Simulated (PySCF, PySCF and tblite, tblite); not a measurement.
# C₄H₇ClOS: a path driven as rotation about a bond, and NMR exchange

Aim: the barrier and rate of rotation about a bond in C₄H₇ClOS (`COC(=S)[C@H](C)Cl`), and what it does to NMR lines.

Programs: PySCF 2.14.0 with density-fitted response routines of our own, and tblite 0.8.0. All values are computed, except where a source is named. Atoms count from 0 throughout.

## Step 1: The starting structure

14 atoms, charge 0, multiplicity 1; geometry from: force field or distance geometry start.

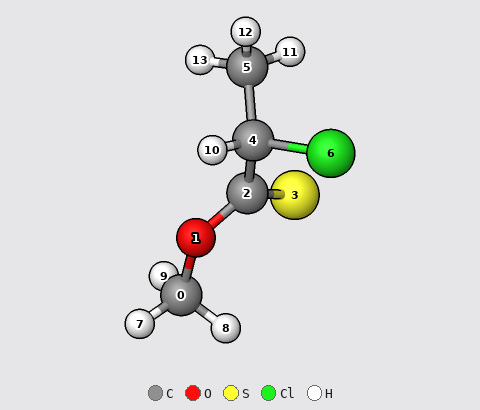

The starting geometry (carbon grey, oxygen red, sulfur yellow, chlorine green, hydrogen white), atoms numbered.

## Step 2: GFN2-xTB relaxation, start minimum

What the job is given:

```
{"job": {"xc": "GFN2-xTB", "basis": "xTB", "kind": "relax"}, "charge": 0, "multiplicity": 1}
C      2.591200     0.323000    -0.395400
O      1.194000     0.347700    -0.806700
C      0.248500    -0.394100    -0.156500
S      0.537400    -1.302200     1.196100
C     -1.108900    -0.224300    -0.835900
C     -2.215300     0.272200     0.078400
Cl    -1.578100    -1.758700    -1.622000
H      3.142600     0.960800    -1.091800
H      2.993200    -0.691500    -0.452300
H      2.690000     0.748500     0.612000
H     -0.998700     0.498300    -1.661400
H     -2.465500    -0.462500     0.857500
H     -3.129400     0.486500    -0.474200
H     -1.901600     1.196000     0.582000
```

Run with:

```bash
> OMP_NUM_THREADS=1 python ens_run.py task.json out
```

One launch serves the whole session.

The program printed:

```text
step      E/eV     max force
  0    -652.53889    1.364
  1    -652.60071    0.581
  2    -652.62563    0.399
  3    -652.63891    0.486
  4    -652.66110    0.465
  5    -652.67147    0.254
  6    -652.67879    0.188
  7    -652.68249    0.179
  8    -652.68676    0.176
  9    -652.69068    0.181
 10    -652.69376    0.169
 11    -652.69585    0.159
 12    -652.69779    0.162
 13    -652.69994    0.124
 14    -652.70201    0.123
 15    -652.70370    0.103
 16    -652.70536    0.120
 17    -652.70732    0.126
 18    -652.70938    0.111
 19    -652.71117    0.112
 20    -652.71251    0.099
 21    -652.71354    0.075
 22    -652.71438    0.070
 23    -652.71505    0.064
 24    -652.71563    0.067
 25    -652.71623    0.066
 26    -652.71683    0.068
 27    -652.71732    0.054
 28    -652.71768    0.051
 29    -652.71802    0.049
 30    -652.71846    0.053
 31    -652.71900    0.066
 32    -652.71957    0.057
 33    -652.72009    0.067
 34    -652.72056    0.064
 35    -652.72104    0.059
 36    -652.72151    0.057
 37    -652.72194    0.050
 38    -652.72232    0.042
 39    -652.72273    0.048
 40    -652.72321    0.057
 41    -652.72374    0.060
 42    -652.72426    0.050
 43    -652.72467    0.042
 44    -652.72494    0.034
 45    -652.72512    0.035
 46    -652.72530    0.030
 47    -652.72553    0.037
 48    -652.72586    0.046
 49    -652.72629    0.053
 50    -652.72672    0.053
 51    -652.72711    0.045
 52    -652.72758    0.064
 53    -652.72827    0.090
 54    -652.72917    0.092
 55    -652.73008    0.084
 56    -652.73077    0.061
 57    -652.73115    0.046
 58    -652.73146    0.044
 59    -652.73182    0.036
 60    -652.73205    0.031
 61    -652.73221    0.031
 62    -652.73233    0.036
 63    -652.73249    0.043
 64    -652.73270    0.043
 65    -652.73296    0.042
 66    -652.73319    0.043
 67    -652.73336    0.036
 68    -652.73350    0.030
 69    -652.73364    0.029
 70    -652.73380    0.034
 71    -652.73398    0.050
 72    -652.73425    0.057
 73    -652.73470    0.060
 74    -652.73535    0.074
 75    -652.73612    0.067
 76    -652.73682    0.058
 77    -652.73735    0.062
 78    -652.73782    0.060
 79    -652.73819    0.060
 80    -652.73835    0.061
 81    -652.73858    0.026
 82    -652.73868    0.029
 83    -652.73879    0.029
 84    -652.73891    0.030
 85    -652.73901    0.023
 86    -652.73908    0.019
 87    -652.73913    0.021
 88    -652.73919    0.016
 89    -652.73924    0.016
 90    -652.73928    0.014
 91    -652.73931    0.013
 92    -652.73934    0.015
 93    -652.73936    0.014
 94    -652.73938    0.011
 95    -652.73940    0.011
 96    -652.73942    0.013
 97    -652.73945    0.014
 98    -652.73949    0.014
 99    -652.73954    0.016
100    -652.73962    0.022
101    -652.73973    0.027
102    -652.73986    0.028
103    -652.73998    0.021
104    -652.74008    0.019
105    -652.74015    0.024
106    -652.74020    0.023
107    -652.74024    0.016
108    -652.74026    0.017
109    -652.74027    0.009
110    -652.74028    0.007
111    -652.74029    0.005
112    -652.74030    0.005
113    -652.74030    0.003
```

The energy fell by 0.201 eV, and the atoms moved 0.35 Å (root mean square).

## Step 3: Relaxed scan, rotation

What the job is given:

```
{"job": {"xc": "GFN2-xTB", "basis": "xTB", "coordinate": [["t", [3, 2, 1, 0], 0.5], ["t", [4, 2, 1, 0], 0.5]], "kind": "drive"}, "charge": 0, "multiplicity": 1}
C      2.569945     0.158910    -0.446577
O      1.247814     0.284283    -0.934894
C      0.255945    -0.106554    -0.150247
S      0.452494    -0.670746     1.363416
C     -1.081102     0.008460    -0.830334
C     -2.251871     0.126176     0.120257
Cl    -1.247508    -1.494910    -1.818315
H      3.221271     0.521451    -1.237791
H      2.792870    -0.885179    -0.213077
H      2.697692     0.754016     0.461417
H     -1.049177     0.828779    -1.552218
H     -2.261178    -0.712761     0.811476
H     -3.185152     0.140200    -0.435600
H     -2.162721     1.047402     0.692368
```

The program printed:

```text
point  coordinate     E/eV
  0    -72.800     -652.70344
  1    -58.200     -652.61050
  2    -43.200     -652.48519
  3    -28.200     -652.35236
  4    -12.900     -652.24143
  5      2.600     -652.17292
  6     18.400     -652.20699
  7     33.700     -652.28585
  8     48.600     -652.37805
  9     63.400     -652.44933
 10     78.100     -652.48593
 11     92.900     -652.51190
```

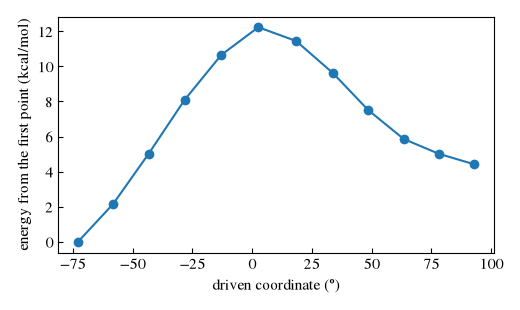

Energy along the scan.

## Step 4: Nudged elastic band, leg 1

The job, as its differences from that of step 3:

```diff
@@ -1,2 +1,2 @@
-{"job": {"xc": "GFN2-xTB", "basis": "xTB", "coordinate": [["t", [3, 2, 1, 0], 0.5], ["t", [4, 2, 1, 0], 0.5]], "kind": "drive"}, "charge": 0, "multiplicity": 1}
+{"job": {"xc": "GFN2-xTB", "basis": "xTB", "kind": "neb"}, "charge": 0, "multiplicity": 1}
 C      2.569945     0.158910    -0.446577
```

The program printed:

```text
image   E - E0 / eV
  0       0.0000
  1       0.0655
  2       0.2547
  3       0.5614
  4       0.4009
  5       0.2593
  6       0.2262
```

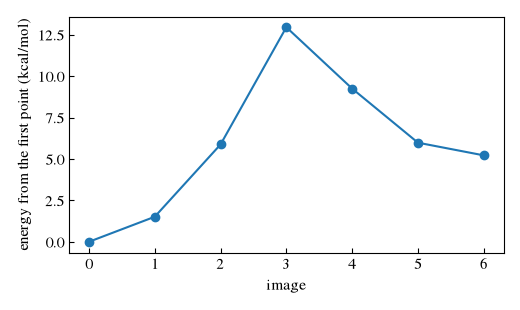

Energy along the band.

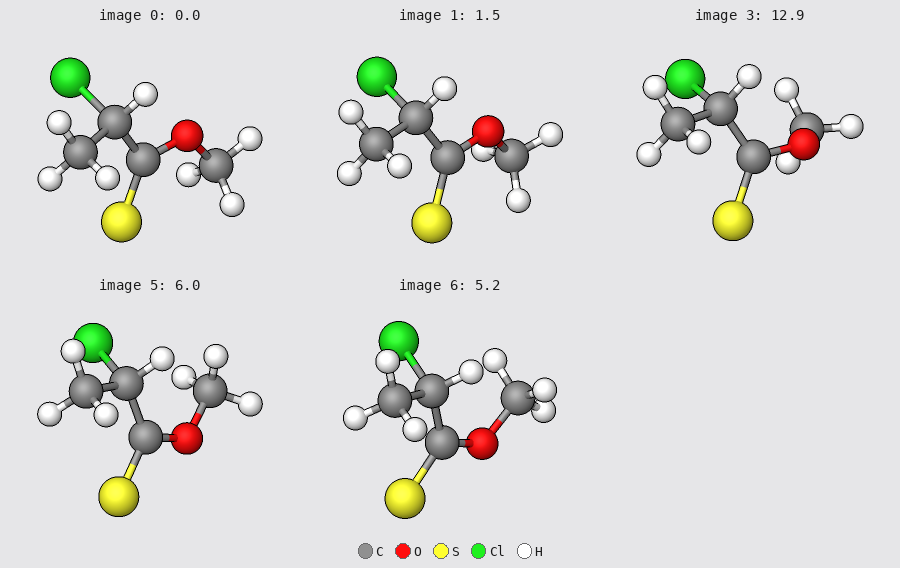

Images along the band, with energies in kcal/mol.

## Step 5: Saddle search, leg 1

What the job is given:

```
{"job": {"xc": "GFN2-xTB", "basis": "xTB", "kind": "saddle"}, "charge": 0, "multiplicity": 1}
C      2.384891    -0.020563    -0.403846
O      1.373735     0.890831     0.010829
C      0.260010     0.398127     0.593379
S      0.138172     0.299738     2.206032
C     -0.859509     0.024421    -0.338914
C     -2.236342     0.023413     0.286320
Cl    -0.476602    -1.652679    -0.916423
H      3.223445     0.595984    -0.718752
H      2.037044    -0.633489    -1.239202
H      2.686750    -0.665169     0.426171
H     -0.810795     0.657037    -1.229851
H     -2.266014    -0.656310     1.134438
H     -2.977885    -0.286651    -0.445117
H     -2.476901     1.025310     0.634937
```

The program printed:

```text
step      E/eV     max force
  0    -652.17886   0.0300
  1    -652.17957   0.0646
  2    -652.17877   0.0199
  3    -652.17975   0.0263
  4    -652.18000   0.0275
  5    -652.18003   0.0064
  6    -652.18004   0.0000
lowest wavenumbers (cm-1): -160.2 44.7 125.1 168.5 201.6 219.8
```

Point group C1; 1 imaginary mode, 160i cm⁻¹, carried by C0, O1, H9, H8. Steps downhill from it reached both ends.

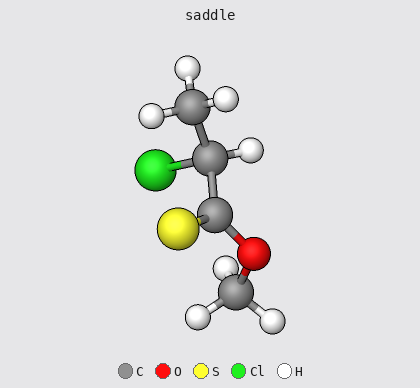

The saddle point.

## Step 6: Shieldings, start: PBE0/pcSseg-1 in cyclohexane

What the job is given:

```
{"job": {"kind": "nmr", "xc": "PBE0", "basis": "pcSseg-1", "solvent": "cyclohexane", "pop": false}, "charge": 0, "multiplicity": 1}
C      2.569945     0.158910    -0.446577
O      1.247814     0.284283    -0.934894
C      0.255945    -0.106554    -0.150247
S      0.452494    -0.670746     1.363416
C     -1.081102     0.008460    -0.830334
C     -2.251871     0.126176     0.120257
Cl    -1.247508    -1.494910    -1.818315
H      3.221271     0.521451    -1.237791
H      2.792870    -0.885179    -0.213077
H      2.697692     0.754016     0.461417
H     -1.049177     0.828779    -1.552218
H     -2.261178    -0.712761     0.811476
H     -3.185152     0.140200    -0.435600
H     -2.162721     1.047402     0.692368
```

The program printed:

```text
coarse grid: 13024 points
cycle   1  E = -1089.4964283978  dE =  9.095e-01  |g| = 5.637e-01  |ddm| = 3.373e+00
cycle   2  E = -1089.3967573721  dE =  9.967e-02  |g| = 8.961e-01  |ddm| = 1.171e+00
cycle   3  E = -1089.5660392930  dE = -1.693e-01  |g| = 1.085e-01  |ddm| = 7.823e-01
cycle   4  E = -1089.5682883626  dE = -2.249e-03  |g| = 5.622e-02  |ddm| = 1.583e-01
cycle   5  E = -1089.5689731493  dE = -6.848e-04  |g| = 2.141e-02  |ddm| = 6.722e-02
cycle   6  E = -1089.5690663497  dE = -9.320e-05  |g| = 3.403e-03  |ddm| = 1.993e-02
cycle   7  E = -1089.5690687702  dE = -2.421e-06  |g| = 1.012e-03  |ddm| = 3.655e-03
final grid: 117136 points
cycle   8  E = -1089.6225865136  dE = -2.938e-05  |g| = 1.220e-02  |ddm| = 2.861e-02
cycle   9  E = -1089.6225514373  dE =  3.508e-05  |g| = 1.791e-02  |ddm| = 2.114e-02
cycle  10  E = -1089.6226150827  dE = -6.365e-05  |g| = 2.061e-03  |ddm| = 1.369e-02
cycle  11  E = -1089.6226160116  dE = -9.289e-07  |g| = 2.744e-04  |ddm| = 1.794e-03
cycle  12  E = -1089.6226160242  dE = -1.267e-08  |g| = 1.252e-04  |ddm| = 2.750e-04
cycle  13  E = -1089.6226160276  dE = -3.310e-09  |g| = 4.801e-05  |ddm| = 1.705e-04
cycle  14  E = -1089.6226160281  dE = -5.671e-10  |g| = 6.331e-06  |ddm| = 5.438e-05
converged SCF energy = -1089.6226160281

GIAO shielding tensors (ppm)
atom      isotropic    diamagn.    paramagn.     s11        s22        s33       span
  0 C      125.168     244.539    -119.371     96.401    110.531    168.572     72.171
  1 O       53.317     399.403    -346.086   -229.731    129.730    259.952    489.684
  2 C      -45.030     257.636    -302.665   -211.364      4.374     71.900    283.264
  3 S       86.032    1059.351    -973.319   -493.858    -30.703    782.657   1276.516
  4 C      125.515     245.741    -120.226    107.772    130.541    138.231     30.459
  5 C      160.169     246.547     -86.378    144.731    155.710    180.066     35.336
  6 Cl     700.433    1146.689    -446.256    477.867    569.682   1053.751    575.884
  7 H       27.201      27.436      -0.235     23.263     25.966     32.376      9.113
  8 H       27.408      28.461      -1.053     23.736     25.188     33.299      9.564
  9 H       27.322      28.735      -1.413     23.229     25.357     33.380     10.152
 10 H       27.170      30.158      -2.988     23.955     25.474     32.081      8.126
 11 H       29.240      29.236       0.004     25.532     29.184     33.004      7.471
 12 H       30.072      27.986       2.086     25.540     28.111     36.565     11.024
 13 H       30.375      29.319       1.056     26.169     27.318     37.638     11.469
```

It took 56 s on 1 thread of Intel Xeon at 2.50GHz, shared host; peak memory 0.82 GiB.

Key values: HOMO -6.87 eV, LUMO -1.87 eV; dipole 2.68 D.

## Step 7: Shieldings, saddle of leg 1: PBE0/pcSseg-1 in cyclohexane

What the job is given:

```
{"job": {"kind": "nmr", "xc": "PBE0", "basis": "pcSseg-1", "solvent": "cyclohexane", "pop": false}, "charge": 0, "multiplicity": 1}
C      2.376426     0.016298    -0.417784
O      1.367575     0.891921     0.071599
C      0.261362     0.347971     0.622421
S      0.138820     0.176661     2.228855
C     -0.845849    -0.018983    -0.328251
C     -2.233647     0.055827     0.269444
Cl    -0.510738    -1.726446    -0.841309
H      3.192829     0.660214    -0.736202
H      2.012550    -0.573758    -1.262705
H      2.717882    -0.651414     0.378246
H     -0.758285     0.582206    -1.237624
H     -2.297369    -0.568979     1.156782
H     -2.972800    -0.275866    -0.455024
H     -2.448755     1.084348     0.551552
```

The program printed:

```text
coarse grid: 13024 points
cycle   1  E = -1089.4610508652  dE =  8.819e-01  |g| = 6.235e-01  |ddm| = 3.393e+00
cycle   2  E = -1089.3218535917  dE =  1.392e-01  |g| = 1.034e+00  |ddm| = 1.281e+00
cycle   3  E = -1089.5413322447  dE = -2.195e-01  |g| = 1.323e-01  |ddm| = 8.875e-01
cycle   4  E = -1089.5446248731  dE = -3.293e-03  |g| = 7.139e-02  |ddm| = 1.942e-01
cycle   5  E = -1089.5458325107  dE = -1.208e-03  |g| = 1.887e-02  |ddm| = 8.143e-02
cycle   6  E = -1089.5459052483  dE = -7.274e-05  |g| = 3.358e-03  |ddm| = 1.907e-02
cycle   7  E = -1089.5459076849  dE = -2.437e-06  |g| = 1.039e-03  |ddm| = 3.724e-03
final grid: 117136 points
cycle   8  E = -1089.5995270418  dE = -2.443e-05  |g| = 1.268e-02  |ddm| = 2.593e-02
cycle   9  E = -1089.5994747555  dE =  5.229e-05  |g| = 1.953e-02  |ddm| = 2.533e-02
cycle  10  E = -1089.5995592531  dE = -8.450e-05  |g| = 2.950e-03  |ddm| = 1.795e-02
cycle  11  E = -1089.5995613456  dE = -2.092e-06  |g| = 5.801e-04  |ddm| = 3.001e-03
cycle  12  E = -1089.5995614091  dE = -6.352e-08  |g| = 1.766e-04  |ddm| = 6.474e-04
cycle  13  E = -1089.5995614163  dE = -7.162e-09  |g| = 2.719e-05  |ddm| = 1.880e-04
cycle  14  E = -1089.5995614164  dE = -1.723e-10  |g| = 6.191e-06  |ddm| = 3.609e-05
converged SCF energy = -1089.5995614164

GIAO shielding tensors (ppm)
atom      isotropic    diamagn.    paramagn.     s11        s22        s33       span
  0 C      115.758     244.801    -129.043     80.214     88.223    178.837     98.622
  1 O      122.351     400.073    -277.722     11.783     61.824    293.447    281.664
  2 C      -65.971     255.564    -321.534   -264.852     -5.349     72.289    337.141
  3 S     -237.040    1057.599   -1294.639  -1060.161   -344.311    693.352   1753.513
  4 C      123.812     247.372    -123.560    108.046    128.352    135.039     26.992
  5 C      158.457     246.068     -87.611    142.824    152.495    180.051     37.227
  6 Cl     679.161    1147.952    -468.791    478.473    536.208   1022.802    544.329
  7 H       27.042      27.705      -0.663     24.111     25.032     31.983      7.872
  8 H       27.029      29.589      -2.559     22.146     27.859     31.083      8.937
  9 H       27.621      28.566      -0.946     24.385     25.595     32.881      8.496
 10 H       27.243      30.687      -3.444     23.502     26.476     31.752      8.250
 11 H       29.196      29.189       0.007     25.857     28.571     33.160      7.303
 12 H       30.031      28.131       1.900     25.704     28.093     36.296     10.592
 13 H       30.264      28.714       1.550     26.155     27.027     37.611     11.456
```

Run time: 59 s. Hardware: 1 thread of Intel Xeon at 2.50GHz, shared host; peak memory 0.87 GiB.

In short: HOMO -6.92 eV, LUMO -2.48 eV; dipole 2.22 D.

## Step 8: Shieldings, end: PBE0/pcSseg-1 in cyclohexane

What the job is given:

```
{"job": {"kind": "nmr", "xc": "PBE0", "basis": "pcSseg-1", "solvent": "cyclohexane", "pop": false}, "charge": 0, "multiplicity": 1}
C      2.160717     0.157085    -0.918204
O      1.587414     0.506210     0.329456
C      0.296359     0.355987     0.593257
S     -0.222364     0.828578     2.062508
C     -0.633738    -0.234042    -0.431895
C     -2.100775    -0.033875    -0.117857
Cl    -0.278820    -2.014821    -0.487887
H      3.229910     0.320181    -0.795561
H      1.786116     0.801447    -1.718268
H      1.972848    -0.888836    -1.167085
H     -0.395179     0.141378    -1.431424
H     -2.339125    -0.443372     0.860115
H     -2.712591    -0.522485    -0.871750
H     -2.327063     1.030019    -0.108238
```

The program printed:

```text
coarse grid: 13024 points
cycle   1  E = -1089.4698927444  dE =  9.140e-01  |g| = 6.070e-01  |ddm| = 3.392e+00
cycle   2  E = -1089.3341646379  dE =  1.357e-01  |g| = 1.002e+00  |ddm| = 1.363e+00
cycle   3  E = -1089.5505633393  dE = -2.164e-01  |g| = 1.275e-01  |ddm| = 9.334e-01
cycle   4  E = -1089.5535727388  dE = -3.009e-03  |g| = 6.889e-02  |ddm| = 1.876e-01
cycle   5  E = -1089.5546236681  dE = -1.051e-03  |g| = 2.221e-02  |ddm| = 7.871e-02
cycle   6  E = -1089.5547232984  dE = -9.963e-05  |g| = 3.523e-03  |ddm| = 2.081e-02
cycle   7  E = -1089.5547259696  dE = -2.671e-06  |g| = 1.063e-03  |ddm| = 3.902e-03
final grid: 117136 points
cycle   8  E = -1089.6096354811  dE = -4.331e-05  |g| = 1.232e-02  |ddm| = 3.326e-02
cycle   9  E = -1089.6095962234  dE =  3.926e-05  |g| = 1.835e-02  |ddm| = 2.258e-02
cycle  10  E = -1089.6096651935  dE = -6.897e-05  |g| = 2.168e-03  |ddm| = 1.505e-02
cycle  11  E = -1089.6096662333  dE = -1.040e-06  |g| = 4.123e-04  |ddm| = 2.086e-03
cycle  12  E = -1089.6096662606  dE = -2.733e-08  |g| = 2.156e-04  |ddm| = 5.061e-04
cycle  13  E = -1089.6096662715  dE = -1.088e-08  |g| = 4.898e-05  |ddm| = 2.632e-04
cycle  14  E = -1089.6096662721  dE = -5.898e-10  |g| = 7.427e-06  |ddm| = 5.687e-05
converged SCF energy = -1089.6096662721

GIAO shielding tensors (ppm)
atom      isotropic    diamagn.    paramagn.     s11        s22        s33       span
  0 C      129.174     246.611    -117.437     99.533    107.434    180.556     81.023
  1 O       84.787     395.299    -310.512   -137.920    124.725    267.556    405.477
  2 C      -41.990     256.247    -298.237   -207.429      7.528     73.932    281.361
  3 S       15.114    1057.504   -1042.390   -572.776    -50.180    668.298   1241.074
  4 C      130.830     250.244    -119.414    105.530    132.960    154.000     48.470
  5 C      158.490     245.212     -86.722    141.990    156.336    177.144     35.154
  6 Cl     722.386    1147.737    -425.352    518.337    588.267   1060.554    542.216
  7 H       27.259      27.478      -0.219     23.135     25.692     32.950      9.815
  8 H       27.631      29.389      -1.758     24.294     25.721     32.878      8.584
  9 H       26.833      29.503      -2.669     21.709     28.710     30.080      8.371
 10 H       27.282      31.670      -4.387     23.160     26.824     31.863      8.703
 11 H       29.239      29.049       0.190     25.887     28.628     33.203      7.317
 12 H       30.041      28.121       1.920     25.405     28.279     36.440     11.035
 13 H       30.258      28.819       1.439     25.830     27.383     37.561     11.731
```

Run time: 56 s. Hardware: 1 thread of Intel Xeon at 2.50GHz, shared host; peak memory 0.9 GiB.

In short: HOMO -6.67 eV, LUMO -2.00 eV; dipole 4.51 D.

(Continued in part 2 of 2.)
